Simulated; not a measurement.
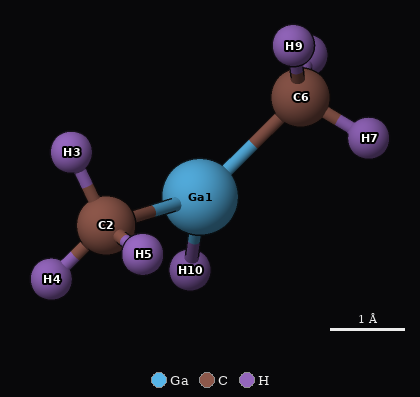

**Figure 1.** The input geometry (ball-and-stick view, seen at a tilt; atoms are numbered from 1 in the order of the input). Sticks mark near contacts.

# Molecular dynamics, with input and output: C$_{2}$H$_{7}$Ga (part 1 of 3)

C$_{2}$H$_{7}$Ga, computed with RKS r2SCAN-D4/def2-SVP.

It belongs to a series of runs on one base structure; here: dynamics from the last frame of an earlier run. Figures and captions count atoms from 1; the log counts them from 0 in places.

### Input file
```yaml
crystal:
  periodic: [false, false, false]
  atoms:
    - { symbol: Ga, position_ang: [0.043915, 0.084723, 0.006316] }
    - { symbol: C, position_ang: [-0.068776, -0.097679, 2.026045] }
    - { symbol: H, position_ang: [0.805135, 0.509429, 2.433588] }
    - { symbol: H, position_ang: [-1.000874, 0.234119, 2.448662] }
    - { symbol: H, position_ang: [0.028111, -1.130873, 2.361464] }
    - { symbol: C, position_ang: [1.640549, -0.320144, -1.013165] }
    - { symbol: H, position_ang: [1.407991, -1.251095, -1.53054] }
    - { symbol: H, position_ang: [1.833209, 0.426186, -1.816266] }
    - { symbol: H, position_ang: [2.564184, -0.439265, -0.411455] }
    - { symbol: H, position_ang: [-1.382766, 0.532052, -0.763066] }
basis:
  gaussian: { orbitals: def2-SVP }
hamiltonian:
  xc: r2scan
  dispersion: d4
md:
  timestep: 0.25
  n_steps: 250
  ensemble: nve
  temperature: 1000.0
  initial_velocities: maxwell_boltzmann
  seed: 251189
```

Command:
```bash
dft run input.yaml --threads 4 --pin off --max-ram 5120MiB --backend cpu --events-out ev --progress --plain --runs-dir out
```

### What the program printed
```
Engine: dft, aarch64-unknown-linux-gnu
Functional definition: r2SCAN
  parameter k0 = 0.174
  parameter k1 = 0.065
  parameter a1 = 4.9479
  exchange = r2scan_x(k0 = k0, k1 = k1, a1 = a1)
  correlation = r2scan_c
1077 factors; their error is unknown
mean field evaluation 1: about -54544.0899 eV, gradient 7.1e1 eV
mean field evaluation 2: about -54531.9754 eV, gradient 9.5e1 eV
mean field evaluation 4: about -54555.9346 eV, gradient 3.6e0 eV
mean field evaluation 8: about -54555.9583 eV, gradient 7.9e-2 eV
mean field evaluation 16: about -54555.9170 eV, gradient 1.5e-5 eV
mean field -54555.91701812 eV, -2004.8929710871 hartree, gradient 1.5e-5 eV, S^2 0.000000; 0 other end points of the search recorded, 0 dependent functions left out
the calculation of the forces begins
reference -54555.91702932 eV, -2004.8929714989 hartree; 25, 25 occupied and 70, 70 virtual orbitals, 1077 factors
md step     0: t =     0.00 fs  T =  1000.0 K  F+E_penalty+E_count = -54555.95360589 eV  E_kin = 1.034080 eV  conserved = -54554.91952590 eV  (26 SCF iters)
these checks for a lower state are left out or cut short: starts, cluster_reference, orbital_swaps, neighbouring_geometries, increment
1077 factors; their error is unknown
mean field -54555.91459832 eV, -2004.8928821611 hartree, gradient 1.5e-5 eV, S^2 0.000000; 0 other end points of the search recorded, 0 dependent functions left out
the calculation of the forces begins
reference -54555.91460952 eV, -2004.8928825727 hartree; 25, 25 occupied and 70, 70 virtual orbitals, 1077 factors
md step     1: t =     0.25 fs  T =   997.6 K  F+E_penalty+E_count = -54555.95117701 eV  E_kin = 1.031564 eV  conserved = -54554.91961322 eV  (29 SCF iters)
[... from here on the SCF iterations and repeated set-up lines of each step are left out, up to the last step ...]
md step     2: t =     0.50 fs  T =   982.6 K  F+E_penalty+E_count = -54555.93573054 eV  E_kin = 1.016086 eV  conserved = -54554.91964404 eV  (28 SCF iters)
md step     3: t =     0.75 fs  T =   954.9 K  F+E_penalty+E_count = -54555.90700540 eV  E_kin = 0.987404 eV  conserved = -54554.91960158 eV  (29 SCF iters)
md step     4: t =     1.00 fs  T =   915.2 K  F+E_penalty+E_count = -54555.86589411 eV  E_kin = 0.946418 eV  conserved = -54554.91947588 eV  (29 SCF iters)
md step     5: t =     1.25 fs  T =   865.8 K  F+E_penalty+E_count = -54555.81457721 eV  E_kin = 0.895308 eV  conserved = -54554.91926888 eV  (29 SCF iters)
md step     6: t =     1.50 fs  T =   809.9 K  F+E_penalty+E_count = -54555.75647221 eV  E_kin = 0.837474 eV  conserved = -54554.91899833 eV  (29 SCF iters)
md step     7: t =     1.75 fs  T =   751.6 K  F+E_penalty+E_count = -54555.69594001 eV  E_kin = 0.777241 eV  conserved = -54554.91869896 eV  (29 SCF iters)
md step     8: t =     2.00 fs  T =   695.6 K  F+E_penalty+E_count = -54555.63774571 eV  E_kin = 0.719329 eV  conserved = -54554.91841644 eV  (29 SCF iters)
md step     9: t =     2.25 fs  T =   646.1 K  F+E_penalty+E_count = -54555.58635844 eV  E_kin = 0.668161 eV  conserved = -54554.91819752 eV  (29 SCF iters)
md step    10: t =     2.50 fs  T =   606.5 K  F+E_penalty+E_count = -54555.54523913 eV  E_kin = 0.627161 eV  conserved = -54554.91807765 eV  (29 SCF iters)
md step    11: t =     2.75 fs  T =   578.5 K  F+E_penalty+E_count = -54555.51630086 eV  E_kin = 0.598230 eV  conserved = -54554.91807102 eV  (30 SCF iters)
md step    12: t =     3.00 fs  T =   562.4 K  F+E_penalty+E_count = -54555.49969018 eV  E_kin = 0.581523 eV  conserved = -54554.91816683 eV  (30 SCF iters)
md step    13: t =     3.25 fs  T =   556.6 K  F+E_penalty+E_count = -54555.49394032 eV  E_kin = 0.575605 eV  conserved = -54554.91833499 eV  (30 SCF iters)
md step    14: t =     3.50 fs  T =   558.8 K  F+E_penalty+E_count = -54555.49642248 eV  E_kin = 0.577887 eV  conserved = -54554.91853559 eV  (30 SCF iters)
md step    15: t =     3.75 fs  T =   565.9 K  F+E_penalty+E_count = -54555.50394561 eV  E_kin = 0.585215 eV  conserved = -54554.91873089 eV  (29 SCF iters)
md step    16: t =     4.00 fs  T =   574.9 K  F+E_penalty+E_count = -54555.51333488 eV  E_kin = 0.594441 eV  conserved = -54554.91889339 eV  (29 SCF iters)
md step    17: t =     4.25 fs  T =   583.0 K  F+E_penalty+E_count = -54555.52186507 eV  E_kin = 0.602856 eV  conserved = -54554.91900900 eV  (27 SCF iters)
md step    18: t =     4.50 fs  T =   588.4 K  F+E_penalty+E_count = -54555.52749990 eV  E_kin = 0.608425 eV  conserved = -54554.91907457 eV  (29 SCF iters)
md step    19: t =     4.75 fs  T =   589.8 K  F+E_penalty+E_count = -54555.52896123 eV  E_kin = 0.609866 eV  conserved = -54554.91909523 eV  (30 SCF iters)
md step    20: t =     5.00 fs  T =   586.6 K  F+E_penalty+E_count = -54555.52567143 eV  E_kin = 0.606591 eV  conserved = -54554.91908055 eV  (30 SCF iters)
md step    21: t =     5.25 fs  T =   578.9 K  F+E_penalty+E_count = -54555.51762537 eV  E_kin = 0.598585 eV  conserved = -54554.91904009 eV  (30 SCF iters)
md step    22: t =     5.50 fs  T =   566.9 K  F+E_penalty+E_count = -54555.50524898 eV  E_kin = 0.586266 eV  conserved = -54554.91898314 eV  (30 SCF iters)
md step    23: t =     5.75 fs  T =   551.6 K  F+E_penalty+E_count = -54555.48926595 eV  E_kin = 0.570349 eV  conserved = -54554.91891663 eV  (29 SCF iters)
md step    24: t =     6.00 fs  T =   533.6 K  F+E_penalty+E_count = -54555.47058707 eV  E_kin = 0.551741 eV  conserved = -54554.91884633 eV  (30 SCF iters)
md step    25: t =     6.25 fs  T =   513.9 K  F+E_penalty+E_count = -54555.45022253 eV  E_kin = 0.531447 eV  conserved = -54554.91877595 eV  (30 SCF iters)
md step    26: t =     6.50 fs  T =   493.7 K  F+E_penalty+E_count = -54555.42922086 eV  E_kin = 0.510513 eV  conserved = -54554.91870786 eV  (29 SCF iters)
md step    27: t =     6.75 fs  T =   473.8 K  F+E_penalty+E_count = -54555.40862657 eV  E_kin = 0.489983 eV  conserved = -54554.91864354 eV  (30 SCF iters)
md step    28: t =     7.00 fs  T =   455.3 K  F+E_penalty+E_count = -54555.38945156 eV  E_kin = 0.470868 eV  conserved = -54554.91858391 eV  (29 SCF iters)
md step    29: t =     7.25 fs  T =   439.2 K  F+E_penalty+E_count = -54555.37265491 eV  E_kin = 0.454125 eV  conserved = -54554.91852984 eV  (30 SCF iters)
md step    30: t =     7.50 fs  T =   426.1 K  F+E_penalty+E_count = -54555.35912494 eV  E_kin = 0.440643 eV  conserved = -54554.91848202 eV  (30 SCF iters)
md step    31: t =     7.75 fs  T =   417.0 K  F+E_penalty+E_count = -54555.34965957 eV  E_kin = 0.431217 eV  conserved = -54554.91844216 eV  (30 SCF iters)
md step    32: t =     8.00 fs  T =   412.5 K  F+E_penalty+E_count = -54555.34493752 eV  E_kin = 0.426525 eV  conserved = -54554.91841227 eV  (30 SCF iters)
md step    33: t =     8.25 fs  T =   413.0 K  F+E_penalty+E_count = -54555.34547978 eV  E_kin = 0.427085 eV  conserved = -54554.91839472 eV  (30 SCF iters)
md step    34: t =     8.50 fs  T =   418.9 K  F+E_penalty+E_count = -54555.35160391 eV  E_kin = 0.433209 eV  conserved = -54554.91839474 eV  (30 SCF iters)
md step    35: t =     8.75 fs  T =   430.3 K  F+E_penalty+E_count = -54555.36336274 eV  E_kin = 0.444948 eV  conserved = -54554.91841504 eV  (30 SCF iters)
md step    36: t =     9.00 fs  T =   446.8 K  F+E_penalty+E_count = -54555.38048991 eV  E_kin = 0.462031 eV  conserved = -54554.91845862 eV  (27 SCF iters)
md step    37: t =     9.25 fs  T =   467.9 K  F+E_penalty+E_count = -54555.40235039 eV  E_kin = 0.483822 eV  conserved = -54554.91852860 eV  (30 SCF iters)
md step    38: t =     9.50 fs  T =   492.5 K  F+E_penalty+E_count = -54555.42790660 eV  E_kin = 0.509282 eV  conserved = -54554.91862508 eV  (29 SCF iters)
md step    39: t =     9.75 fs  T =   519.3 K  F+E_penalty+E_count = -54555.45571875 eV  E_kin = 0.536973 eV  conserved = -54554.91874622 eV  (29 SCF iters)
md step    40: t =    10.00 fs  T =   546.5 K  F+E_penalty+E_count = -54555.48398263 eV  E_kin = 0.565096 eV  conserved = -54554.91888616 eV  (30 SCF iters)
md step    41: t =    10.25 fs  T =   572.1 K  F+E_penalty+E_count = -54555.51061844 eV  E_kin = 0.591582 eV  conserved = -54554.91903688 eV  (30 SCF iters)
md step    42: t =    10.50 fs  T =   594.0 K  F+E_penalty+E_count = -54555.53340676 eV  E_kin = 0.614220 eV  conserved = -54554.91918678 eV  (30 SCF iters)
md step    43: t =    10.75 fs  T =   610.1 K  F+E_penalty+E_count = -54555.55017609 eV  E_kin = 0.630855 eV  conserved = -54554.91932088 eV  (30 SCF iters)
md step    44: t =    11.00 fs  T =   618.5 K  F+E_penalty+E_count = -54555.55903886 eV  E_kin = 0.639617 eV  conserved = -54554.91942153 eV  (30 SCF iters)
md step    45: t =    11.25 fs  T =   618.1 K  F+E_penalty+E_count = -54555.55866335 eV  E_kin = 0.639193 eV  conserved = -54554.91947039 eV  (29 SCF iters)
md step    46: t =    11.50 fs  T =   608.4 K  F+E_penalty+E_count = -54555.54855188 eV  E_kin = 0.629101 eV  conserved = -54554.91945102 eV  (30 SCF iters)
md step    47: t =    11.75 fs  T =   589.8 K  F+E_penalty+E_count = -54555.52928379 eV  E_kin = 0.609931 eV  conserved = -54554.91935273 eV  (29 SCF iters)
md step    48: t =    12.00 fs  T =   564.3 K  F+E_penalty+E_count = -54555.50266617 eV  E_kin = 0.583492 eV  conserved = -54554.91917388 eV  (30 SCF iters)
md step    49: t =    12.25 fs  T =   534.6 K  F+E_penalty+E_count = -54555.47172647 eV  E_kin = 0.552797 eV  conserved = -54554.91892916 eV  (30 SCF iters)
md step    50: t =    12.50 fs  T =   504.6 K  F+E_penalty+E_count = -54555.44047037 eV  E_kin = 0.521821 eV  conserved = -54554.91864898 eV  (30 SCF iters)
md step    51: t =    12.75 fs  T =   478.7 K  F+E_penalty+E_count = -54555.41339677 eV  E_kin = 0.495020 eV  conserved = -54554.91837726 eV  (30 SCF iters)
md step    52: t =    13.00 fs  T =   460.9 K  F+E_penalty+E_count = -54555.39481846 eV  E_kin = 0.476656 eV  conserved = -54554.91816257 eV  (29 SCF iters)
md step    53: t =    13.25 fs  T =   454.6 K  F+E_penalty+E_count = -54555.38811776 eV  E_kin = 0.470071 eV  conserved = -54554.91804634 eV  (30 SCF iters)
md step    54: t =    13.50 fs  T =   461.3 K  F+E_penalty+E_count = -54555.39511590 eV  E_kin = 0.477065 eV  conserved = -54554.91805084 eV  (29 SCF iters)
md step    55: t =    13.75 fs  T =   481.2 K  F+E_penalty+E_count = -54555.41573200 eV  E_kin = 0.497559 eV  conserved = -54554.91817334 eV  (27 SCF iters)
md step    56: t =    14.00 fs  T =   512.2 K  F+E_penalty+E_count = -54555.44802455 eV  E_kin = 0.529638 eV  conserved = -54554.91838700 eV  (30 SCF iters)
md step    57: t =    14.25 fs  T =   551.2 K  F+E_penalty+E_count = -54555.48859352 eV  E_kin = 0.569943 eV  conserved = -54554.91865015 eV  (29 SCF iters)
md step    58: t =    14.50 fs  T =   594.0 K  F+E_penalty+E_count = -54555.53321086 eV  E_kin = 0.614292 eV  conserved = -54554.91891840 eV  (30 SCF iters)
md step    59: t =    14.75 fs  T =   636.7 K  F+E_penalty+E_count = -54555.57750285 eV  E_kin = 0.658348 eV  conserved = -54554.91915465 eV  (30 SCF iters)
md step    60: t =    15.00 fs  T =   675.2 K  F+E_penalty+E_count = -54555.61753052 eV  E_kin = 0.698196 eV  conserved = -54554.91933484 eV  (29 SCF iters)
md step    61: t =    15.25 fs  T =   706.6 K  F+E_penalty+E_count = -54555.65017822 eV  E_kin = 0.730729 eV  conserved = -54554.91944937 eV  (30 SCF iters)
md step    62: t =    15.50 fs  T =   729.0 K  F+E_penalty+E_count = -54555.67333083 eV  E_kin = 0.753832 eV  conserved = -54554.91949905 eV  (29 SCF iters)
md step    63: t =    15.75 fs  T =   741.1 K  F+E_penalty+E_count = -54555.68587917 eV  E_kin = 0.766387 eV  conserved = -54554.91949259 eV  (29 SCF iters)
md step    64: t =    16.00 fs  T =   742.9 K  F+E_penalty+E_count = -54555.68760847 eV  E_kin = 0.768167 eV  conserved = -54554.91944170 eV  (29 SCF iters)
md step    65: t =    16.25 fs  T =   734.6 K  F+E_penalty+E_count = -54555.67903188 eV  E_kin = 0.759673 eV  conserved = -54554.91935868 eV  (29 SCF iters)
md step    66: t =    16.50 fs  T =   717.5 K  F+E_penalty+E_count = -54555.66121104 eV  E_kin = 0.741957 eV  conserved = -54554.91925389 eV  (30 SCF iters)
md step    67: t =    16.75 fs  T =   692.8 K  F+E_penalty+E_count = -54555.63559299 eV  E_kin = 0.716457 eV  conserved = -54554.91913637 eV  (30 SCF iters)
md step    68: t =    17.00 fs  T =   662.3 K  F+E_penalty+E_count = -54555.60387066 eV  E_kin = 0.684858 eV  conserved = -54554.91901269 eV  (30 SCF iters)
md step    69: t =    17.25 fs  T =   627.6 K  F+E_penalty+E_count = -54555.56787596 eV  E_kin = 0.648987 eV  conserved = -54554.91888858 eV  (30 SCF iters)
md step    70: t =    17.50 fs  T =   590.6 K  F+E_penalty+E_count = -54555.52949638 eV  E_kin = 0.610730 eV  conserved = -54554.91876593 eV  (30 SCF iters)
md step    71: t =    17.75 fs  T =   553.1 K  F+E_penalty+E_count = -54555.49062067 eV  E_kin = 0.571973 eV  conserved = -54554.91864730 eV  (29 SCF iters)
md step    72: t =    18.00 fs  T =   516.9 K  F+E_penalty+E_count = -54555.45309303 eV  E_kin = 0.534558 eV  conserved = -54554.91853513 eV  (29 SCF iters)
md step    73: t =    18.25 fs  T =   483.8 K  F+E_penalty+E_count = -54555.41867439 eV  E_kin = 0.500243 eV  conserved = -54554.91843095 eV  (30 SCF iters)
md step    74: t =    18.50 fs  T =   455.2 K  F+E_penalty+E_count = -54555.38900603 eV  E_kin = 0.470669 eV  conserved = -54554.91833745 eV  (28 SCF iters)
md step    75: t =    18.75 fs  T =   432.6 K  F+E_penalty+E_count = -54555.36556458 eV  E_kin = 0.447307 eV  conserved = -54554.91825778 eV  (30 SCF iters)
md step    76: t =    19.00 fs  T =   417.2 K  F+E_penalty+E_count = -54555.34960927 eV  E_kin = 0.431414 eV  conserved = -54554.91819567 eV  (29 SCF iters)
md step    77: t =    19.25 fs  T =   410.0 K  F+E_penalty+E_count = -54555.34212017 eV  E_kin = 0.423965 eV  conserved = -54554.91815517 eV  (30 SCF iters)
md step    78: t =    19.50 fs  T =   411.6 K  F+E_penalty+E_count = -54555.34373187 eV  E_kin = 0.425591 eV  conserved = -54554.91814056 eV  (30 SCF iters)
md step    79: t =    19.75 fs  T =   422.1 K  F+E_penalty+E_count = -54555.35466822 eV  E_kin = 0.436513 eV  conserved = -54554.91815524 eV  (30 SCF iters)
md step    80: t =    20.00 fs  T =   441.4 K  F+E_penalty+E_count = -54555.37468920 eV  E_kin = 0.456487 eV  conserved = -54554.91820179 eV  (29 SCF iters)
md step    81: t =    20.25 fs  T =   468.8 K  F+E_penalty+E_count = -54555.40305632 eV  E_kin = 0.484776 eV  conserved = -54554.91828046 eV  (30 SCF iters)
md step    82: t =    20.50 fs  T =   503.0 K  F+E_penalty+E_count = -54555.43852844 eV  E_kin = 0.520139 eV  conserved = -54554.91838990 eV  (29 SCF iters)
md step    83: t =    20.75 fs  T =   542.4 K  F+E_penalty+E_count = -54555.47938999 eV  E_kin = 0.560864 eV  conserved = -54554.91852611 eV  (30 SCF iters)
md step    84: t =    21.00 fs  T =   584.9 K  F+E_penalty+E_count = -54555.52351889 eV  E_kin = 0.604836 eV  conserved = -54554.91868256 eV  (30 SCF iters)
md step    85: t =    21.25 fs  T =   628.2 K  F+E_penalty+E_count = -54555.56849470 eV  E_kin = 0.649645 eV  conserved = -54554.91885001 eV  (30 SCF iters)
md step    86: t =    21.50 fs  T =   669.9 K  F+E_penalty+E_count = -54555.61174689 eV  E_kin = 0.692730 eV  conserved = -54554.91901670 eV  (29 SCF iters)
md step    87: t =    21.75 fs  T =   707.5 K  F+E_penalty+E_count = -54555.65074184 eV  E_kin = 0.731573 eV  conserved = -54554.91916860 eV  (29 SCF iters)
md step    88: t =    22.00 fs  T =   738.7 K  F+E_penalty+E_count = -54555.68320586 eV  E_kin = 0.763917 eV  conserved = -54554.91928929 eV  (29 SCF iters)
md step    89: t =    22.25 fs  T =   762.0 K  F+E_penalty+E_count = -54555.70737563 eV  E_kin = 0.788013 eV  conserved = -54554.91936213 eV  (29 SCF iters)
md step    90: t =    22.50 fs  T =   776.4 K  F+E_penalty+E_count = -54555.72224940 eV  E_kin = 0.802877 eV  conserved = -54554.91937267 eV  (30 SCF iters)
md step    91: t =    22.75 fs  T =   781.8 K  F+E_penalty+E_count = -54555.72780262 eV  E_kin = 0.808492 eV  conserved = -54554.91931095 eV  (30 SCF iters)
md step    92: t =    23.00 fs  T =   779.4 K  F+E_penalty+E_count = -54555.72512265 eV  E_kin = 0.805946 eV  conserved = -54554.91917656 eV  (30 SCF iters)
md step    93: t =    23.25 fs  T =   771.1 K  F+E_penalty+E_count = -54555.71639860 eV  E_kin = 0.797416 eV  conserved = -54554.91898237 eV  (27 SCF iters)
md step    94: t =    23.50 fs  T =   760.1 K  F+E_penalty+E_count = -54555.70471532 eV  E_kin = 0.785961 eV  conserved = -54554.91875460 eV  (29 SCF iters)
md step    95: t =    23.75 fs  T =   749.6 K  F+E_penalty+E_count = -54555.69364457 eV  E_kin = 0.775114 eV  conserved = -54554.91853038 eV  (29 SCF iters)
md step    96: t =    24.00 fs  T =   743.0 K  F+E_penalty+E_count = -54555.68667845 eV  E_kin = 0.768328 eV  conserved = -54554.91835070 eV  (28 SCF iters)
md step    97: t =    24.25 fs  T =   743.0 K  F+E_penalty+E_count = -54555.68660912 eV  E_kin = 0.768359 eV  conserved = -54554.91825041 eV  (28 SCF iters)
md step    98: t =    24.50 fs  T =   751.2 K  F+E_penalty+E_count = -54555.69500131 eV  E_kin = 0.776752 eV  conserved = -54554.91824951 eV  (29 SCF iters)
md step    99: t =    24.75 fs  T =   767.4 K  F+E_penalty+E_count = -54555.71189345 eV  E_kin = 0.793546 eV  conserved = -54554.91834705 eV  (29 SCF iters)
md step   100: t =    25.00 fs  T =   790.3 K  F+E_penalty+E_count = -54555.73580494 eV  E_kin = 0.817282 eV  conserved = -54554.91852290 eV  (28 SCF iters)
md step   101: t =    25.25 fs  T =   817.4 K  F+E_penalty+E_count = -54555.76403158 eV  E_kin = 0.845287 eV  conserved = -54554.91874465 eV  (29 SCF iters)
md step   102: t =    25.50 fs  T =   845.3 K  F+E_penalty+E_count = -54555.79313273 eV  E_kin = 0.874157 eV  conserved = -54554.91897570 eV  (29 SCF iters)
md step   103: t =    25.75 fs  T =   870.6 K  F+E_penalty+E_count = -54555.81948044 eV  E_kin = 0.900297 eV  conserved = -54554.91918388 eV  (29 SCF iters)
md step   104: t =    26.00 fs  T =   890.1 K  F+E_penalty+E_count = -54555.83975036 eV  E_kin = 0.920402 eV  conserved = -54554.91934878 eV  (28 SCF iters)
md step   105: t =    26.25 fs  T =   901.1 K  F+E_penalty+E_count = -54555.85126690 eV  E_kin = 0.931809 eV  conserved = -54554.91945802 eV  (28 SCF iters)
md step   106: t =    26.50 fs  T =   901.9 K  F+E_penalty+E_count = -54555.85219773 eV  E_kin = 0.932688 eV  conserved = -54554.91950930 eV  (29 SCF iters)
```

Timing: the r2SCAN-D4/def2-SVP dynamics run behind this (10 atoms in its input) needed 5.6 min (wall time) on 4 threads of Arm Neoverse V2, with a peak memory of 0.16 GiB. The host was shared, and the program was a development build.
